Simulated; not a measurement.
## WSi: single-point calculation

WSi (Pm-3m, 2 atoms in the cell), computed with DFT, LDA, plane waves, PAW, Ueff = 8 eV on W d, no spin polarisation.

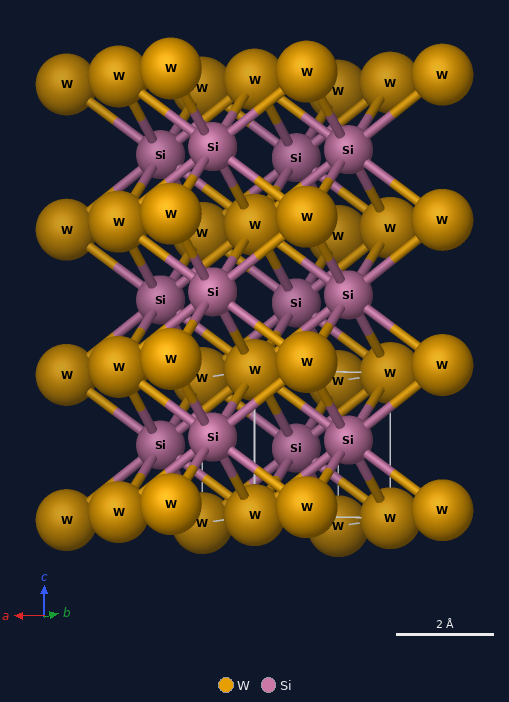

Figure 1. The structure as given in the input (ball-and-stick view of the cell of the calculation, repeated 2 × 2 × 3, seen at an oblique angle). An atom can appear more than once, as a periodic image. Near neighbours in the periodic cell (some may lie outside the picture): W has 8 Si at 2.61 Å; Si has 8 W at 2.61 Å.

**The input**
```yaml
crystal:
  lattice:
    - [3.01306462, 0.0, 0.0]
    - [0.0, 3.01306462, 0.0]
    - [0.0, 0.0, 3.01306462]
  atoms:
    - { symbol: W, position: [0.0, 0.0, 0.0] }
    - { symbol: Si, position: [0.5, 0.5, 0.5] }
kpoints:
  mp_grid: { grid: [13, 13, 13] }
  band_path:
    path:
      - [0.0, 0.0, 0.0]
      - [0.0, 0.5, 0.0]
      - [0.5, 0.5, 0.0]
      - [0.0, 0.0, 0.0]
      - [0.5, 0.5, 0.5]
      - [0.0, 0.5, 0.0]
      - [0.5, 0.5, 0.5]
      - [0.5, 0.5, 0.0]
    npoints: 8
scf:
  occupations: { method: tetrahedron_uncorrected }
hamiltonian:
  xc: lda
  pseudopotentials: { kind: paw }
  hubbard: { sites: [{ species: W, l: d, u_eff: 8.0 }], double_counting: amf }
output:
  forces: true
  stress: true
  eigenvalues: true
  populations: true
  write_density: true
  write_potential: true
  elf: true
  volumetric_format: npy
```

Hardware: 1 thread of Arm Neoverse V1, 112 GiB of memory available, shared host.

Launched with:
```bash
dft run input.yaml --threads 1 --pin off --max-ram 2048MiB --backend cpu --events-out ev --progress --plain --runs-dir out
```

**Log**
```
W: projections on atomic orbitals take those of the free atom [Kr 4d10 4f14] 5s2 5p6 5d4 6s2, of charge +0.00 (hamiltonian.pseudopotentials.projection_atoms); the dataset's partial waves leave at most 6.5e-5 of an orbital's norm unspanned inside its sphere
Si: projections on atomic orbitals take those of the free atom [Ne] 3s2 3p2, of charge +0.00 (hamiltonian.pseudopotentials.projection_atoms); the dataset's partial waves leave at most 6.1e-8 of an orbital's norm unspanned inside its sphere
Engine: dft, aarch64-unknown-linux-gnu
Pseudopotentials: kind: paw
Pseudopotential: W, paw, valence charge 14, recommended cutoff 420 eV (normal), W.paw
Pseudopotential: Si, paw, valence charge 4, recommended cutoff 420 eV (normal), Si.paw
Functional definition: SPW92
  exchange = slater_x
  correlation = pw_c
Crystal: 2 atoms, lattice volume = 27.354 Å³
Basis set: ecut = 420 eV, 515 PW (Γ)
Bands: 13, of which v1, the nominal top of the filled ones, is band 9 counted from 1 (8 counted from 0)
Symmetry: 48 space group operations
Space group: Pm-3m (ITA 221), of the structure as read, at distance tolerance 3.0e-5 Å
k-points: 84 of 2197
Non-local potential: W, projectors of the file, l = 0: 3, l = 1: 2, l = 2: 2, l = 3: 1
Non-local potential: Si, projectors of the file, l = 0: 2, l = 1: 2, l = 2: 2
PAW form: soft (Blöchl's): semilocal exchange-correlation on the pseudo side does not see the compensation charge
PAW frozen core: W, regenerated for the run's functional, and the local potential with it (the file was generated under x = pbe(κ = 0.804, μ = 0.2195149727645171), c = pbe(β = 0.06672455060314922))
PAW frozen core: Si, regenerated for the run's functional, and the local potential with it (the file was generated under x = pbe(κ = 0.804, μ = 0.2195149727645171), c = pbe(β = 0.06672455060314922))
PAW one-centre angular grid: W, 590 points (default); XC on 64 Gauss nodes
PAW one-centre angular grid: Si, 110 points (default); XC on 64 Gauss nodes
Initial density: superposition of atomic densities (chi_scale 0.1, normalization cell, long waves kept (reshape's long-wave potential 0.00 eV rms))
Initial wavefunctions: pseudopotential atomic-orbital guess
Functional: x = slater, c = lda
SCF iter   1: F=—  HF=-10738.548835 eV  |F-HF|=—  |Δ(HF+E_count)|=         —  Δρ=4.50e-2  dr2=6.84e-1  ethr=3.10e-3  ⟨swp⟩=5.4  Hψ=5947  notcnv=0
preconditioner: auto → none  [metal: no gap  n_scr=6 (ndim 8)  ℏωp=22.5 eV  f_vac=0.000  sad-step TF]
SCF iter   2: F=—  HF=-10738.389504 eV  |F-HF|=—  |Δ(HF+E_count)|=   1.59e-1  Δρ=2.04e-2  dr2=1.04e-1  ethr=3.10e-3  ⟨swp⟩=2.0  Hψ=2051  notcnv=0  defer=1
SCF iter   3: F=—  HF=-10738.424471 eV  |F-HF|=—  |Δ(HF+E_count)|=   3.50e-2  Δρ=1.79e-2  dr2=1.65e-1  ethr=5.76e-4  ⟨swp⟩=2.0  Hψ=1846  notcnv=0  defer=1
SCF iter   4: F=—  HF=-10738.382351 eV  |F-HF|=—  |Δ(HF+E_count)|=   4.21e-2  Δρ=2.14e-3  dr2=4.33e-4  ethr=5.76e-4  ⟨swp⟩=2.1  Hψ=1892  notcnv=0  defer=1
SCF iter   5: F=—  HF=-10738.383810 eV  |F-HF|=—  |Δ(HF+E_count)|=   1.46e-3  Δρ=8.46e-4  dr2=2.45e-4  ethr=2.40e-6  ⟨swp⟩=2.2  Hψ=2710  notcnv=0  defer=1
SCF iter   6: F=—  HF=-10738.383937 eV  |F-HF|=—  |Δ(HF+E_count)|=   1.27e-4  Δρ=2.03e-4  dr2=8.37e-6  ethr=1.36e-6  ⟨swp⟩=3.0  Hψ=2165  notcnv=0  defer=1
SCF iter   7: F=—  HF=-10738.383949 eV  |F-HF|=—  |Δ(HF+E_count)|=   1.21e-5  Δρ=4.05e-5  dr2=4.09e-7  ethr=4.65e-8  ⟨swp⟩=2.7  Hψ=2061  notcnv=0  defer=1
SCF iter   8: F=-10738.383949 eV  HF=-10738.383949 eV  |F-HF|=1.41e-9  |Δ(HF+E_count)|=   2.19e-7  Δρ=2.94e-6  dr2=2.65e-9  ethr=5.56e-10  ⟨swp⟩=8.7  Hψ=6644  notcnv=0
SCF 1 converged in 8 iterations: F = -10738.383949 eV  dr2 = 2.65e-9
  greatest PAW one-centre occupation: 1.000 electrons in one spin orbital (limit 2), on the W atom at site 0 (counted from 0), in its partial waves of l = 0
NSCF: frozen V_eff on 57 k-points
SCF converged after 8 iterations
Free energy (F): -10738.383949 eV
Harris-Foulkes:  -10738.383949 eV  (|F-HF|=1.41e-9)
Internal energy: -10738.383844 eV  (E = F + TS)
E sigma→0 (E₀):  -10738.383949 eV
Entropy (-TS):   -0.000105 eV (-0.052 meV/atom)
Fermi energy:    18.427937 eV
--- Per-component energies (eV) ---
  E_band       = -86.831106
  E_kinetic    = 498.669479
  E_local      = -804.874019  (includes V_loc(G=0)·N_el)
  E_nonlocal   = 34.021306
  E_hartree    = 304.679222
  E_xc         = -322.887600
  E_vxc        = -290.031449  (∫ρ·V_xc dr)
  E_hubbard    = -0.098167  (on-site DFT+U / exact-exchange correction)
  E_vhub       = -0.196320  (the Hubbard potential's part of the band-sum identity)
  E_paw        = -8796.319002  (= ΣΔE_a)
  E_vpaw       = -133.779805  (= ΣTr[D̂ρ^β])
  E_aug_tail   = -0.000050  (compensation charges beyond the density's cutoff)
  E_ewald      = -1651.942498
  E_core_change = 0.367484  (= ΣΔE_core)
  E_smearing   = -0.000105  (= −TS)
  E_closure    = -0.000000  (closes the sum)
  Σ components = -10738.383949   (vs F -10738.383949, Δ=0.00e0)
DFT+U double counting: amf (around mean field; hamiltonian.hubbard.double_counting)
--- Forces (eV/Å), atoms counted from 1 ---
  atom   1  W     -0.00000000     0.00000000    -0.00000000
  atom   2  Si    -0.00000000     0.00000000     0.00000000
  max |Σ_I F_I| component: 5.59e-31 eV/Å
--- Stress (GPa, compression-positive) ---
        1.915503       0.000000       0.000000
        0.000000       1.915503       0.000000
        0.000000       0.000000       1.915503
  P = ⅓ Tr σ = 1.9155 GPa (19.155 kbar)
--- Band table (eV; the first three rows and the last of 84) ---
  k-point 0: bands = ["-55.2275", "-19.3643", "-19.3643", "-19.3643", "5.4897", "13.9520", "13.9520", "20.4648", "20.4648", "20.4648", "20.9451", "20.9451", "20.9451"]
  k-point 1: bands = ["-55.2264", "-19.3888", "-19.3622", "-19.3622", "5.6123", "13.9615", "14.0096", "19.6684", "19.6684", "20.4952", "20.6069", "21.7970", "21.7970"]
  k-point 2: bands = ["-55.2236", "-19.4560", "-19.3563", "-19.3563", "5.9724", "13.8900", "14.1758", "18.7659", "18.7659", "20.0146", "20.5809", "22.8740", "22.8740"]
  k-point 83: bands = ["-55.1739", "-19.6599", "-19.6594", "-19.6594", "11.9927", "12.3198", "12.3198", "15.2384", "20.9766", "20.9766", "21.1549", "22.9938", "22.9938"]
Occupation matrices written to [file]
--- Löwdin populations: 2 sites ---
  site symbol       q [e]
     0      W     13.8587
     1     Si      3.9988
  spilling = 0.007916 (of n_electrons = 18.000000)
```

**File populations.tsv**
```
# site	symbol	l	j	q
# orbitals = lowdin
# n_electrons = 18.000000
# spilling = 0.007916
# projection_atom_W: [Kr 4d10 4f14] 5s2 5p6 5d4 6s2
# projection_atom_Si: [Ne] 3s2 3p2
0	W	0_5S	-	1.945846
0	W	0_6S	-	0.609057
0	W	1_5P	-	5.982527
0	W	2_5D	-	5.321289
1	Si	0_3S	-	1.197685
1	Si	1_3P	-	2.801101
```

**File rho_z.tsv**
```
# z_ang	rho[e/angstrom^3]
# format = dft-planar-average/11
# lattice	3.013064620	0.000000000	0.000000000
# lattice	0.000000000	3.013064620	0.000000000
# lattice	0.000000000	0.000000000	3.013064620
# sites	2
# site	74	0.000000000	0.000000000	0.000000000
# site	14	1.506532310	1.506532310	1.506532310
0.000000	1.219717e0
0.125544	1.200891e0
0.251089	1.133366e0
0.376633	1.004570e0
0.502177	8.309218e-1
0.627722	6.555825e-1
0.753266	5.172285e-1
0.878811	4.279796e-1
1.004355	3.770223e-1
1.129899	3.463661e-1
1.255444	3.255678e-1
1.380988	3.128051e-1
1.506532	3.084577e-1
1.632077	3.128051e-1
1.757621	3.255678e-1
1.883165	3.463661e-1
2.008710	3.770223e-1
2.134254	4.279796e-1
2.259798	5.172285e-1
2.385343	6.555825e-1
2.510887	8.309218e-1
2.636432	1.004570e0
2.761976	1.133366e0
2.887520	1.200891e0
```

**File v_z.tsv**
```
# z_ang	v_es[eV]	v_tot[eV]
# format = dft-planar-average/11
# xc	lda
# density_cutoff_ev	1680
# datasets	W=:simpson_from_first_knot:soft:shift=-1894177	Si=:simpson_from_first_knot:soft:shift=-1875348
# lattice	3.013064620	0.000000000	0.000000000
# lattice	0.000000000	3.013064620	0.000000000
# lattice	0.000000000	0.000000000	3.013064620
# sites	2
# site	74	0.000000000	0.000000000	0.000000000
# site	14	1.506532310	1.506532310	1.506532310
0.000000	1.620779e0	-1.366681e1
0.125544	1.971425e0	-1.321647e1
0.251089	2.976875e0	-1.190885e1
0.376633	4.509896e0	-9.887987e0
0.502177	6.363040e0	-7.426816e0
0.627722	8.241676e0	-4.923208e0
0.753266	9.608308e0	-3.015666e0
0.878811	1.000478e1	-2.242945e0
1.004355	9.476044e0	-2.608727e0
1.129899	8.448689e0	-3.652829e0
1.255444	7.425966e0	-4.768805e0
1.380988	6.708726e0	-5.565141e0
1.506532	6.454335e0	-5.847432e0
1.632077	6.708726e0	-5.565141e0
1.757621	7.425966e0	-4.768805e0
1.883165	8.448689e0	-3.652829e0
2.008710	9.476044e0	-2.608727e0
2.134254	1.000478e1	-2.242945e0
2.259798	9.608308e0	-3.015666e0
2.385343	8.241676e0	-4.923208e0
2.510887	6.363040e0	-7.426816e0
2.636432	4.509896e0	-9.887987e0
2.761976	2.976875e0	-1.190885e1
2.887520	1.971425e0	-1.321647e1
```

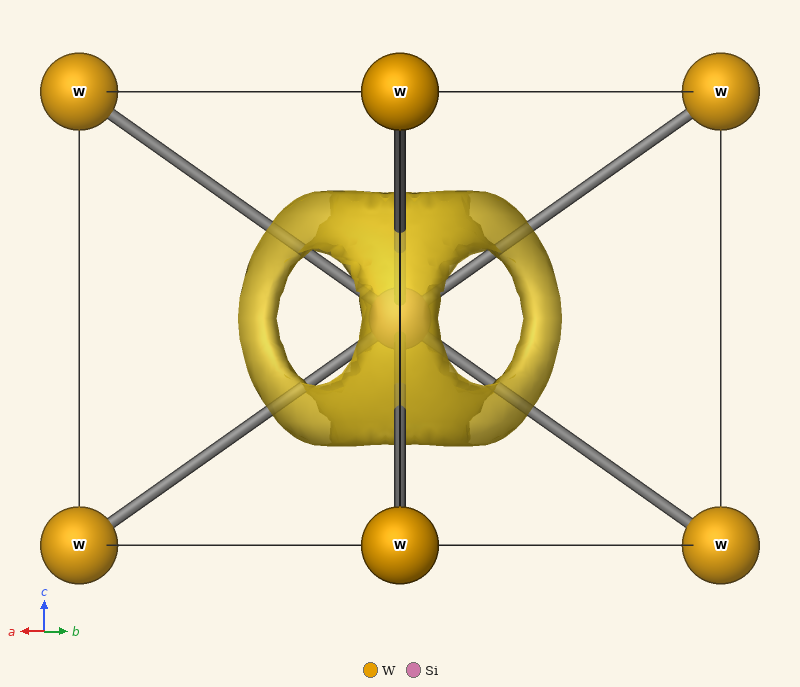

Figure 2. Isosurface of the electron localisation function at 0.65 (yellow), seen along [110]. Only the valence region is drawn (cores and ρ < 0.01 e/Å³ removed). Sticks mark near contacts. The outline is the cell set on symmetry axes. Along the contacts the grid gives the following. Si–W (2.61 Å): the ELF is about 0.40 at the midpoint. The fields are those of the smooth PAW valence density.

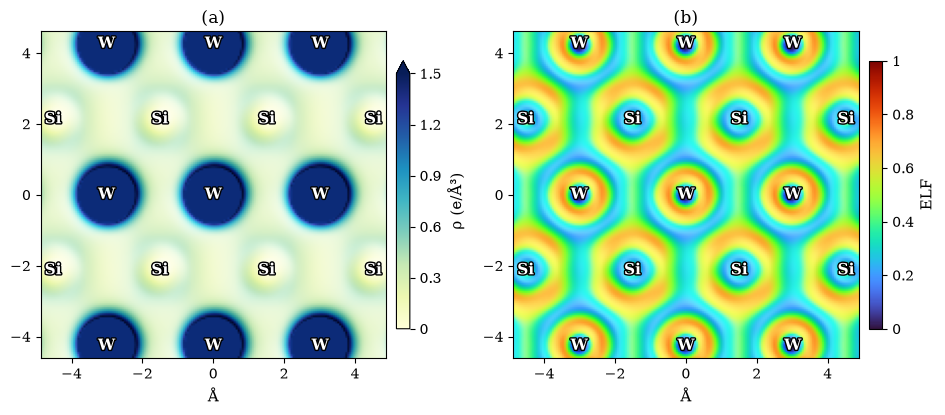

Figure 3. (a) valence electron density; (b) ELF on the (110) plane of the conventional cell. Atoms in the plane: W and Si. Si–W (2.61 Å): the density is about 0.4 e/Å³ at the midpoint; the ELF is about 0.40 at the midpoint. Away from the nuclei the density in this plane falls to 0.23 e/Å³ at its lowest. The strong features right at W lie inside the PAW spheres (semicore, d or f shells) and say nothing about bonding.

**Results in brief**

```tsv
quantity	value
outcome	converged
space group (tolerance 0.01 Å)	Pm-3m (221)
electrons treated	18
free energy	−10738.3839 eV
Fermi energy	18.428 eV
pressure	1.92 GPa
largest force (length of the vector)	under 0.001 eV/Å
wall time	5.7 s
peak memory	0.32 GiB
```

Settings chosen away from the usual ones: scf.occupations.width = null, scf.occupations.method = "tetrahedron_uncorrected", hamiltonian.hubbard = {"sites": [{"species": "W", "l": "d", "u_eff": 8.0}], "double_counting": "amf"}. Spin–orbit coupling is left out, which matters for W.
